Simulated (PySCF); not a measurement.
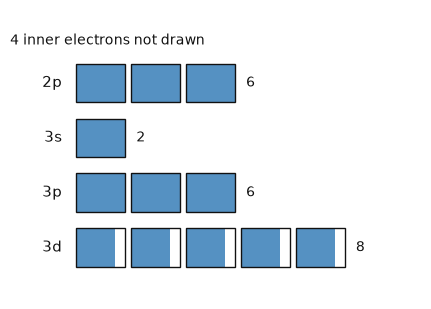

**Figure 1.** The outer shells of the nominal configuration: a box for each of the 2l + 1 orbitals, shaded by the share of the shell that is filled, with the electron count at the right.

**Atomic calculation, with input and output: Cu³⁺**

System: Cu³⁺, configuration 1s2 2s2 2p6 3s2 3p6 3d8, multiplicity 3.
Method: unrestricted B2PLYP, x2c-QZVPPall, spin-free X2C-1e, Gaussian nucleus (PySCF).

## Input
```python
from pyscf import gto, scf, dft, mp, cc
import basis_set_exchange as bse
mol = gto.M(atom="Cu 0 0 0", charge=3, spin=2, symmetry="D2h",
            basis=gto.basis.parse(bse.get_basis("x2c-QZVPPall", elements=["Cu"], fmt="nwchem")),
            nucmod="G")
mf = dft.UKS(mol, xc="0.53*HF + 0.47*B88, 0.73*LYP").sfx2c1e()
mf.irrep_nelec = {'Ag': (5, 3), 'B1g': (1, 1), 'B2g': (1, 1), 'B3g': (1, 1), 'B1u': (2, 2), 'B2u': (2, 2), 'B3u': (2, 2)}
mf.kernel()
```

The script is an equivalent of what the driver set up; the driver started from orbitals of its own, so the log can be shorter than this script's would be, and it computed the properties (radii, ⟨L²⟩, response) afterwards. It held the occupations shell by shell, which the script's counts by irreducible representation don't always enforce. The second-order step of the double hybrid, with the core frozen, followed the SCF and isn't in the script.

Hardware: 1 CPU thread, shared host.

## Output (extracts)
```
damping factor = 0
level_shift factor = 0
DIIS = <class 'pyscf.scf.diis.CDIIS'>
diis_start_cycle = 1
diis_space = 10
diis_damp = 0
SCF conv_tol = 1e-09
SCF conv_tol_grad = None
number electrons alpha = 14  beta = 12
XC functionals = 0.53*HF + 0.47*B88, 0.73*LYP
    A. D. Becke.,  Phys. Rev. A 38, 3098 (1988)
    C. Lee, W. Yang, and R. G. Parr.,  Phys. Rev. B 37, 785 (1988)
    B. Miehlich, A. Savin, H. Stoll, and H. Preuss.,  Chem. Phys. Lett. 157, 200 (1989)
cycle= 1 E= -1652.06168691  delta_E= -0.00848  |g|= 0.0342  |ddm|= 0.053
cycle= 2 E= -1652.06174290377  delta_E= -5.6e-05  |g|= 0.0274  |ddm|= 0.0139
cycle= 3 E= -1652.06182778568  delta_E= -8.49e-05  |g|= 0.00317  |ddm|= 0.00695
cycle= 4 E= -1652.06182883508  delta_E= -1.05e-06  |g|= 0.00033  |ddm|= 0.000654
cycle= 5 E= -1652.06182886136  delta_E= -2.63e-08  |g|= 5.12e-05  |ddm|= 0.000116
cycle= 6 E= -1652.06182886245  delta_E= -1.09e-09  |g|= 2.63e-06  |ddm|= 3.03e-05
cycle= 7 E= -1652.06182886245  delta_E= -1.59e-12  |g|= 2.37e-07  |ddm|= 1.22e-06
converged SCF energy = -1652.06182886245  <S^2> = 2.0012832  2S+1 = 3.0008553
```

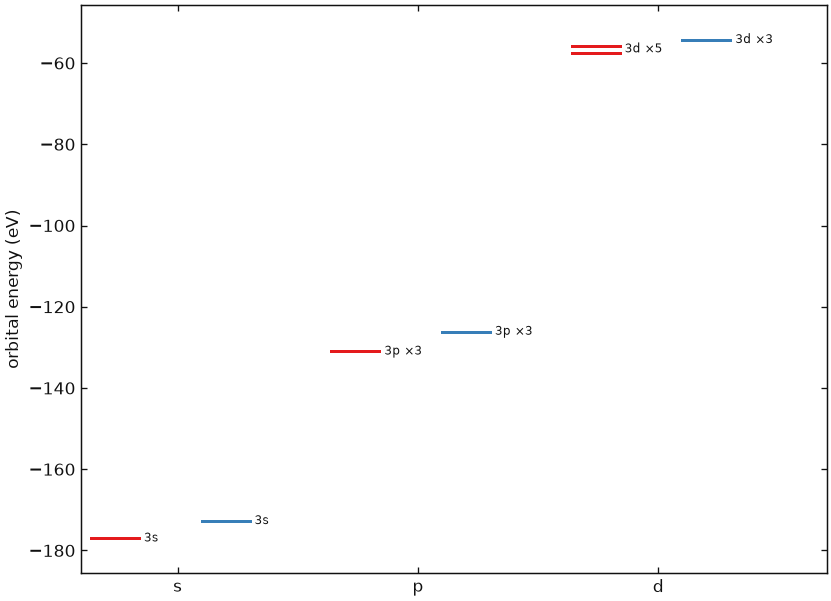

**Figure 2.** Orbital energies of the mean field, from the top down to −177.0 eV, by angular momentum, α spin at the left of each column and β at the right; ×n counts the orbitals under one label. The highest filled orbital is 3d β at −54.2 eV, the lowest empty one d β at −38.3 eV.

## Results in brief

```tsv
quantity	value
outcome	converged
total energy	−1652.1396 hartree
mean-field energy	−1652.0618 hartree
second-order correlation (valence shells only, unscaled; the total energy holds 0.27 of it)	−0.288183 hartree
⟨S²⟩	2.001
⟨L²⟩	12.01
SCF iterations	7
CPU time	7 s (integrals apart)
```
